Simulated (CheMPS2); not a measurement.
**NClO (SMILES O=NCl): DMRG/ANO-RCC-MB**

Aim: the energy change on altering one bond length of NClO at DMRG/ANO-RCC-MB, from 2 runs. 

Program for the calculation: CheMPS2 1.8.12.

1 further run of the same task is left out (set aside as unsound or not needed).

**1. The molecule**

NClO has 3 atoms, charge 0, and is taken as a singlet. As SMILES, `O=NCl`. Geometry: relaxed at PBE0-D4/def2-TZVP.

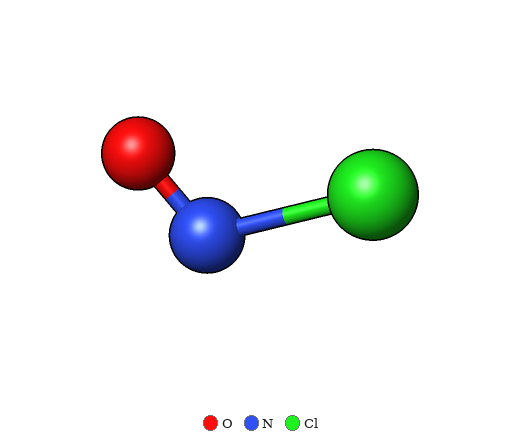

Viewed from a chosen angle; oxygen red, nitrogen blue, chlorine green.

**2. A single-point energy at DMRG/ANO-RCC-MB**

integrals.py

```python
import numpy as np
from pyscf import ao2mo, cc, dft, gto, lo, mcscf, mp, scf
from pyscf.tools import fcidump

mol = gto.M(atom="""
O      1.88987730    -0.63935104     0.97109246
N      0.09836024    -1.13298530    -0.06772778
Cl    -1.98823755     1.77237413    -0.90336468
""", basis="ano-rcc-mb", unit="bohr", charge=0, verbose=3)
print("basis functions = %d" % (mol.nao))
mf = scf.RHF(mol)
mf.conv_tol = 1e-10
mf.max_cycle = 200
mf.kernel()
if not mf.converged:
    mf = mf.newton().run(mf.mo_coeff, mf.mo_occ)
print(f"SCF energy = {mf.e_tot:.10f}")
# MP2, CCSD and CCSD(T) with the same frozen core
ref = mf
pt = mp.MP2(ref, frozen=7).run()
mycc = cc.CCSD(ref, frozen=7)
mycc.max_cycle = 150
mycc.kernel()
print("E(MP2) = %.10f" % (pt.e_tot))
if mycc.converged:
    print("E(CCSD) = %.10f" % (mycc.e_tot))
    print("CCSD(T) total energy = %.10f" % (mycc.e_tot + mycc.ccsd_t()))
    print("T1 diagnostic = %.4f" % (mycc.get_t1_diagnostic()))
# a few density functionals on the same geometry and basis
ks = dft.RKS(mol, xc="blyp").set(conv_tol=1e-9, verbose=3).run()
if ks.converged:
    print("E(BLYP) = %.8f" % (ks.e_tot))
ks = dft.RKS(mol, xc="lda,vwn5").set(conv_tol=1e-9, verbose=3).run()
if ks.converged:
    print(f"E(SVWN5) = {ks.e_tot:.8f}")
ks = dft.RKS(mol, xc="revpbe").set(conv_tol=1e-9, verbose=3).run()
if ks.converged:
    print("E(revPBE) = %.8f" % (ks.e_tot))
# split localisation
mo = mf.mo_coeff.copy()
for a, b in ((7, 16), (16, 19)):
    if b - a > 1:
        mo[:, a:b] = lo.PM(mol, mo[:, a:b]).kernel()
mf.mo_coeff = mo
# write the integrals of the correlated orbitals
cas = mcscf.CASCI(mf, 12, 18)
h1, ecore = cas.get_h1eff()
fcidump.from_integrals("FCIDUMP", h1, cas.get_h2eff(), 12, 18, nuc=ecore, ms=0)
# FCI check
ci = mcscf.CASCI(mf, 12, (9, 9))
ci.fix_spin_(ss=0)
ci.fcisolver.conv_tol = 1e-10
ci.fcisolver.max_cycle = 200
ci.kernel()
print(f"E(FCI) = {ci.e_tot:.10f}")
```

dmrg.input

```
FCIDUMP = FCIDUMP
GROUP = 0
MULTIPLICITY = 1
NELECTRONS = 18
IRREP = 0
EXCITATION = 0
SWEEP_STATES = 75, 100, 100
SWEEP_ENERGY_CONV = 1e-04, 1e-04, 1e-06
SWEEP_MAX_SWEEPS = 2, 4, 6
SWEEP_NOISE_PREFAC = 0.05, 0.005, 0.0
SWEEP_DVDSON_RTOL = 3e-05, 3e-05, 3e-06
NOCC = 0
NACT = 12
NVIR = 0
MOLCAS_FIEDLER = TRUE
PRINT_CORR = TRUE
TMP_FOLDER = .
```

Run with:

```
$ python integrals.py && chemps2 --file=dmrg.input
```

Log:

```text
$ python integrals.py
basis functions = 19
converged SCF energy = -588.111873953901
SCF energy = -588.1118739539
E(RMP2) = -588.248646700277  E_corr = -0.136772746375966
E(SCS-RMP2) = -588.250538232259  E_corr = -0.138664278358066
E(CCSD) = -588.2684202649459  E_corr = -0.1565463110450643
E(MP2) = -588.2486467003
E(CCSD) = -588.2684202649
CCSD(T) correction = -0.00756012663518011
CCSD(T) total energy = -588.2759803916
T1 diagnostic = 0.0190
converged SCF energy = -589.544133751048
E(BLYP) = -589.54413375
converged SCF energy = -587.078429817895
E(SVWN5) = -587.07842982
converged SCF energy = -589.4460506597
E(revPBE) = -589.44605066
CASCI E = -588.279058902328  E(CI) = -72.2140006490614  S^2 = 0.0000000
E(FCI) = -588.2790589023

$ chemps2 --file=dmrg.input

Running chemps2 version 1.8.12 () with the following options:

   FCIDUMP            = FCIDUMP
   GROUP              = c1
   MULTIPLICITY       = 1
   NELECTRONS         = 18
   IRREP              = A
   EXCITATION         = 0
   SWEEP_STATES       = [ 75 ; 100 ; 100 ]
   SWEEP_ENERGY_CONV  = [ 0.0001 ; 0.0001 ; 1e-06 ]
   SWEEP_MAX_SWEEPS   = [ 2 ; 4 ; 6 ]
   SWEEP_NOISE_PREFAC = [ 0.05 ; 0.005 ; 0 ]
   SWEEP_DVDSON_RTOL  = [ 3e-05 ; 3e-05 ; 3e-06 ]
   NOCC               = [ 0 ]
   NACT               = [ 12 ]
   NVIR               = [ 0 ]
   MOLCAS_2RDM        =
   MOLCAS_3RDM        =
   MOLCAS_F4RDM       =
   MOLCAS_FOCK        =
   MOLCAS_FIEDLER     = TRUE
   MOLCAS_MPS         = FALSE
   MOLCAS_STATE_AVG   = FALSE
   PRINT_CORR         = TRUE
   TMP_FOLDER         = .

CheMPS2::Hamiltonian : Reading FCIDUMP file FCIDUMP
CheMPS2::Hamiltonian : Finished reading FCIDUMP file FCIDUMP
   EdmistonRuedenberg::FiedlerGlobal : Cost function at start = 135.559743620316
   EdmistonRuedenberg::FiedlerGlobal : Cost function at end   = 34.8889917620506
   EdmistonRuedenberg::FiedlerGlobal : Reordering = [ 7, 6, 1, 8, 10, 5, 3, 9, 11, 0, 4, 2 ].

   CheMPS2: a spin-adapted implementation of DMRG for ab initio quantum chemistry

   Stats: nIt(DAVIDSON) = 17
Energy at sites (10, 11) is -580.293103010179
   Stats: nIt(DAVIDSON) = 55
Energy at sites (9, 10) is -584.98131969141
   Stats: nIt(DAVIDSON) = 140
Energy at sites (8, 9) is -587.32936476241
   Stats: nIt(DAVIDSON) = 27
Energy at sites (7, 8) is -587.899041968076
   Stats: nIt(DAVIDSON) = 24
Energy at sites (6, 7) is -587.905809110577
   Stats: nIt(DAVIDSON) = 20
Energy at sites (5, 6) is -588.012350732505
   Stats: nIt(DAVIDSON) = 22
Energy at sites (4, 5) is -588.269488673822
   Stats: nIt(DAVIDSON) = 14
Energy at sites (3, 4) is -588.271126341115
   Stats: nIt(DAVIDSON) = 2
Energy at sites (2, 3) is -588.271126129224
   Stats: nIt(DAVIDSON) = 1
Energy at sites (1, 2) is -588.271126129224
******************************************************************
***  Information on left sweep 0 of instruction 0:
***     Elapsed wall time        = 2.150667 seconds
***     Minimum energy           = -588.271126341115
***     Maximum discarded weight = 0
******************************************************************
   Stats: nIt(DAVIDSON) = 1
Energy at sites (0, 1) is -588.271126129224
   Stats: nIt(DAVIDSON) = 1
Energy at sites (1, 2) is -588.271126129224
   Stats: nIt(DAVIDSON) = 1
Energy at sites (2, 3) is -588.271126129224
   Stats: nIt(DAVIDSON) = 4
Energy at sites (3, 4) is -588.271126341764
   Stats: nIt(DAVIDSON) = 9
Energy at sites (4, 5) is -588.271150428128
   Stats: nIt(DAVIDSON) = 15
Energy at sites (5, 6) is -588.27849019212
   Stats: nIt(DAVIDSON) = 12
Energy at sites (6, 7) is -588.279026797946
   Stats: nIt(DAVIDSON) = 7
Energy at sites (7, 8) is -588.279051269745
   Stats: nIt(DAVIDSON) = 2
Energy at sites (8, 9) is -588.27905117496
   Stats: nIt(DAVIDSON) = 1
Energy at sites (9, 10) is -588.27905117496
******************************************************************
***  Information on right sweep 0 of instruction 0:
***     Elapsed wall time        = 0.656856 seconds
***     Minimum energy           = -588.279051269745
***     Maximum discarded weight = 8.96549969005491e-07
***     Energy difference with respect to previous leftright sweep = 588.27905117496
******************************************************************
[... 10 site updates ...]
******************************************************************
***  Information on left sweep 1 of instruction 0:
***     Elapsed wall time        = 0.292655 seconds
***     Minimum energy           = -588.279054433439
***     Maximum discarded weight = 9.13792247833148e-07
******************************************************************
[... 10 site updates ...]
******************************************************************
***  Information on right sweep 1 of instruction 0:
***     Elapsed wall time        = 0.2763 seconds
***     Minimum energy           = -588.279055122631
***     Maximum discarded weight = 8.91497871027162e-07
***     Energy difference with respect to previous leftright sweep = 1.09809093373769e-06
******************************************************************
***  Information on completed instruction 0:
***     The reduced virtual dimension DSU(2)               = 75
***     The total number of reduced MPS variables          = 11791
***     Minimum energy encountered during all instructions = -588.279055122631
***     Minimum energy encountered during the last sweep   = -588.279055122631
***     Maximum discarded weight during the last sweep     = 8.91497871027162e-07
******************************************************************
[... 10 site updates ...]
******************************************************************
***  Information on left sweep 0 of instruction 1:
***     Elapsed wall time        = 0.318554 seconds
***     Minimum energy           = -588.279058366243
***     Maximum discarded weight = 1.11709014430905e-07
******************************************************************
[... 10 site updates ...]
******************************************************************
***  Information on right sweep 0 of instruction 1:
***     Elapsed wall time        = 0.260873 seconds
***     Minimum energy           = -588.27905871157
***     Maximum discarded weight = 1.37581710017034e-07
***     Energy difference with respect to previous leftright sweep = 5.97026837567682e-06
******************************************************************
***  Information on completed instruction 1:
***     The reduced virtual dimension DSU(2)               = 100
***     The total number of reduced MPS variables          = 17841
***     Minimum energy encountered during all instructions = -588.27905871157
***     Minimum energy encountered during the last sweep   = -588.27905871157
***     Maximum discarded weight during the last sweep     = 1.37581710017034e-07
******************************************************************
[... 10 site updates ...]
******************************************************************
***  Information on left sweep 0 of instruction 2:
***     Elapsed wall time        = 0.39297 seconds
***     Minimum energy           = -588.279058713111
***     Maximum discarded weight = 1.37025232847101e-07
******************************************************************
[... 10 site updates ...]
******************************************************************
***  Information on right sweep 0 of instruction 2:
***     Elapsed wall time        = 0.356045 seconds
***     Minimum energy           = -588.279058713889
***     Maximum discarded weight = 1.37132608501112e-07
***     Energy difference with respect to previous leftright sweep = 6.47332853986882e-10
******************************************************************
***  Information on completed instruction 2:
***     The reduced virtual dimension DSU(2)               = 100
***     The total number of reduced MPS variables          = 17841
***     Minimum energy encountered during all instructions = -588.279058713889
***     Minimum energy encountered during the last sweep   = -588.279058713889
***     Maximum discarded weight during the last sweep     = 1.37132608501112e-07
******************************************************************
********************************************
***  2-RDM and Correlations calculation  ***
********************************************
   N(N-1)                     = 306
   Double trace of DMRG 2-RDM = 306
   Econst + 0.5 * trace(2DM-A * Ham) = -588.279058243967
   NOON of irrep A = [ 1.99958839743316 , 1.99947064773704 , 1.99781388497369 , 1.98938686486159 , 1.97694840858065 , 1.97517040207293 , 1.97154037711201 , 1.92782026387304 , 1.86232099249246 , 0.165523735873468 , 0.108672265342349 , 0.0257437596476239 ].
   Single-orbital entropies (Hamiltonian index order is used!) = [ 0.0932216555747133 , 0.0330964898031438 , 0.0349256181153187 , 0.234718487184577 , 0.243554776375261 , 0.128827496885277 , 0.167757872604133 , 0.00759381335874681 , 0.314240882769968 , 0.384454795293152 , 0.453500926838951 , 0.13109760335052 ].
   Idistance(0) = 1.85124475546744
   Idistance(1) = 4.76507509714891
   Idistance(2) = 17.2639173734686
***************************************************
***  Timing information 2-RDM and Correlations  ***
***************************************************
***     Elapsed wall time        = 0.150685 seconds
***************************************************
--------------------------------------------------------
Spin correlation function = 4 * ( < S_i^z S_j^z > - < S_i^z > * < S_j^z > )
Hamiltonian index order is used!

   Columns 1 to 8

    0.012486   -0.000030   -0.000280   -0.001013   -0.003167   -0.000378    0.000014   -0.000009
   -0.000030    0.004113   -0.000032   -0.000254   -0.000126   -0.000093    0.000050   -0.000019
   -0.000280   -0.000032    0.003497    0.000106    0.000192   -0.000187   -0.000039   -0.000006
   -0.001013   -0.000254    0.000106    0.041614   -0.003006   -0.003207   -0.000392   -0.000037
   -0.003167   -0.000126    0.000192   -0.003006    0.024967    0.000294   -0.001118   -0.000005
   -0.000378   -0.000093   -0.000187   -0.003207    0.000294    0.014987   -0.000376   -0.000094
    0.000014    0.000050   -0.000039   -0.000392   -0.001118   -0.000376    0.031750    0.000001
   -0.000009   -0.000019   -0.000006   -0.000037   -0.000005   -0.000094    0.000001    0.000698
   -0.000441   -0.002654   -0.000532   -0.010049   -0.001146   -0.005317   -0.001043   -0.000143
    0.002064   -0.000002   -0.000234    0.002684   -0.020954   -0.000277   -0.030297   -0.000001
    0.000728   -0.000959   -0.000365   -0.027005    0.002725   -0.002542    0.001510   -0.000026
   -0.009974    0.000006   -0.002119    0.000558    0.001342   -0.002809   -0.000060   -0.000361

   Columns 9 to 12

   -0.000441    0.002064    0.000728   -0.009974
   -0.002654   -0.000002   -0.000959    0.000006
   -0.000532   -0.000234   -0.000365   -0.002119
   -0.010049    0.002684   -0.027005    0.000558
   -0.001146   -0.020954    0.002725    0.001342
   -0.005317   -0.000277   -0.002542   -0.002809
   -0.001043   -0.030297    0.001510   -0.000060
   -0.000143   -0.000001   -0.000026   -0.000361
    0.032603    0.001258   -0.012534   -0.000002
    0.001258    0.054370   -0.006004   -0.002608
   -0.012534   -0.006004    0.046822   -0.002351
   -0.000002   -0.002608   -0.002351    0.018378

--------------------------------------------------------
Spin-flip correlation function = < S_i^+ S_j^- > + < S_i^- S_j^+ >
Hamiltonian index order is used!

   Columns 1 to 8

    0.012486   -0.000030   -0.000280   -0.001013   -0.003167   -0.000378    0.000014   -0.000009
   -0.000030    0.004113   -0.000032   -0.000254   -0.000126   -0.000093    0.000050   -0.000019
   -0.000280   -0.000032    0.003497    0.000106    0.000192   -0.000187   -0.000039   -0.000006
   -0.001013   -0.000254    0.000106    0.041614   -0.003006   -0.003207   -0.000392   -0.000037
   -0.003167   -0.000126    0.000192   -0.003006    0.024967    0.000294   -0.001118   -0.000005
   -0.000378   -0.000093   -0.000187   -0.003207    0.000294    0.014987   -0.000376   -0.000094
    0.000014    0.000050   -0.000039   -0.000392   -0.001118   -0.000376    0.031750    0.000001
   -0.000009   -0.000019   -0.000006   -0.000037   -0.000005   -0.000094    0.000001    0.000698
   -0.000441   -0.002654   -0.000532   -0.010049   -0.001146   -0.005317   -0.001043   -0.000143
    0.002064   -0.000002   -0.000234    0.002684   -0.020954   -0.000277   -0.030297   -0.000001
    0.000728   -0.000959   -0.000365   -0.027005    0.002725   -0.002542    0.001510   -0.000026
   -0.009974    0.000006   -0.002119    0.000558    0.001342   -0.002809   -0.000060   -0.000361

   Columns 9 to 12

   -0.000441    0.002064    0.000728   -0.009974
   -0.002654   -0.000002   -0.000959    0.000006
   -0.000532   -0.000234   -0.000365   -0.002119
   -0.010049    0.002684   -0.027005    0.000558
   -0.001146   -0.020954    0.002725    0.001342
   -0.005317   -0.000277   -0.002542   -0.002809
   -0.001043   -0.030297    0.001510   -0.000060
   -0.000143   -0.000001   -0.000026   -0.000361
    0.032603    0.001258   -0.012534   -0.000002
    0.001258    0.054370   -0.006004   -0.002608
   -0.012534   -0.006004    0.046822   -0.002351
   -0.000002   -0.002608   -0.002351    0.018378

--------------------------------------------------------
Density correlation function = < n_i n_j > - < n_i > * < n_j >
Hamiltonian index order is used!

   Columns 1 to 8

    0.022172    0.000053    0.000275    0.003286    0.008129    0.000357    0.000084    0.000008
    0.000053    0.005699    0.000044    0.000011    0.000176    0.000047    0.000440    0.000031
    0.000275    0.000044    0.008243    0.000517    0.001344    0.000230    0.000068    0.000005
    0.003286    0.000011    0.000517    0.060089    0.011232    0.003784    0.007006    0.000086
    0.008129    0.000176    0.001344    0.011232    0.112486    0.001166   -0.001141    0.000022
    0.000357    0.000047    0.000230    0.003784    0.001166    0.041370    0.001227    0.000085
    0.000084    0.000440    0.000068    0.007006   -0.001141    0.001227    0.033036    0.000075
    0.000008    0.000031    0.000005    0.000086    0.000022    0.000085    0.000075    0.001237
    0.000554    0.002188    0.000553    0.005067    0.001274    0.003690    0.012002    0.000232
   -0.008539   -0.000674   -0.005190   -0.020907   -0.109801   -0.019668   -0.031135   -0.000225
   -0.004369   -0.007872   -0.001928   -0.064404   -0.012878   -0.026318   -0.021429   -0.001136
   -0.022010   -0.000142   -0.004161   -0.005767   -0.012008   -0.005971   -0.000232   -0.000420

   Columns 9 to 12

    0.000554   -0.008539   -0.004369   -0.022010
    0.002188   -0.000674   -0.007872   -0.000142
    0.000553   -0.005190   -0.001928   -0.004161
    0.005067   -0.020907   -0.064404   -0.005767
    0.001274   -0.109801   -0.012878   -0.012008
    0.003690   -0.019668   -0.026318   -0.005971
    0.012002   -0.031135   -0.021429   -0.000232
    0.000232   -0.000225   -0.001136   -0.000420
    0.159274   -0.013513   -0.169364   -0.001957
   -0.013513    0.163934    0.033999    0.011718
   -0.169364    0.033999    0.268927    0.006772
   -0.001957    0.011718    0.006772    0.034178

--------------------------------------------------------
Singlet diradical correlation function = < d_i,up d_j,down > + < d_i,down d_j,up > - < d_i,up > * < d_j,down > - < d_i,down > * < d_j,up >
Hamiltonian index order is used!

   Columns 1 to 8

   -0.000078    0.000040    0.000273    0.001970    0.005099    0.000357    0.000034    0.000010
    0.000040   -0.000008    0.000040    0.000172    0.000149    0.000082    0.000199    0.000026
    0.000273    0.000040   -0.000006    0.000219    0.000550    0.000174    0.000071    0.000005
    0.001970    0.000172    0.000219   -0.000866    0.006979    0.003371    0.003759    0.000068
    0.005099    0.000149    0.000550    0.006979   -0.000312    0.000589    0.000749    0.000014
    0.000357    0.000082    0.000174    0.003371    0.000589   -0.000112    0.000901    0.000091
    0.000034    0.000199    0.000071    0.003759    0.000749    0.000901   -0.000504    0.000039
    0.000010    0.000026    0.000005    0.000068    0.000014    0.000091    0.000039   -0.000000
    0.000557    0.002600    0.000578    0.009422    0.001463    0.005184    0.006452    0.000211
    0.002358    0.000302    0.000778    0.007094    0.021695    0.001512    0.029573    0.000051
    0.001374    0.000912    0.000811    0.026545    0.004779    0.002859    0.008125    0.000171
    0.010628    0.000062    0.002280    0.001920    0.004200    0.002917    0.000144    0.000372

   Columns 9 to 12

    0.000557    0.002358    0.001374    0.010628
    0.002600    0.000302    0.000912    0.000062
    0.000578    0.000778    0.000811    0.002280
    0.009422    0.007094    0.026545    0.001920
    0.001463    0.021695    0.004779    0.004200
    0.005184    0.001512    0.002859    0.002917
    0.006452    0.029573    0.008125    0.000144
    0.000211    0.000051    0.000171    0.000372
   -0.000531    0.005918    0.012576    0.000806
    0.005918   -0.001478    0.017399    0.006049
    0.012576    0.017399   -0.001096    0.004215
    0.000806    0.006049    0.004215   -0.000169

--------------------------------------------------------
Two-orbital mutual information = 0.5 * ( s1(i) + s1(j) - s2(i,j) ) * ( 1 - delta(i,j) )
Hamiltonian index order is used!

   Columns 1 to 8

    0           0.000046    0.001000    0.002496    0.011243    0.001589    0.000017    0.000030
    0.000046    0           0.000085    0.001274    0.000094    0.000989    0.000278    0.000236
    0.001000    0.000085    0           0.000778    0.003058    0.001103    0.000224    0.000047
    0.002496    0.001274    0.000778    0           0.012679    0.012272    0.005299    0.000298
    0.011243    0.000094    0.003058    0.012679    0           0.004133    0.002246    0.000009
    0.001589    0.000989    0.001103    0.012272    0.004133    0           0.001226    0.000334
    0.000017    0.000278    0.000224    0.005299    0.002246    0.001226    0           0.000068
    0.000030    0.000236    0.000047    0.000298    0.000009    0.000334    0.000068    0
    0.000412    0.012424    0.001168    0.028923    0.001152    0.018202    0.013427    0.001083
    0.008313    0.000282    0.005424    0.017900    0.145485    0.018209    0.086390    0.000083
    0.003189    0.008451    0.002033    0.101308    0.014187    0.024197    0.023381    0.001307
    0.046325    0.000041    0.007312    0.004293    0.015040    0.007844    0.000025    0.000862

   Columns 9 to 12

    0.000412    0.008313    0.003189    0.046325
    0.012424    0.000282    0.008451    0.000041
    0.001168    0.005424    0.002033    0.007312
    0.028923    0.017900    0.101308    0.004293
    0.001152    0.145485    0.014187    0.015040
    0.018202    0.018209    0.024197    0.007844
    0.013427    0.086390    0.023381    0.000025
    0.001083    0.000083    0.001307    0.000862
    0           0.012257    0.173313    0.000843
    0.012257    0           0.040196    0.011297
    0.173313    0.040196    0           0.005894
    0.000843    0.011297    0.005894    0

--------------------------------------------------------
```

It took 10 s on 1 thread of Intel Xeon 6975P-C (Granite Rapids), shared host; peak memory 0.18 GiB.

(Continued in part 2 of 2.)
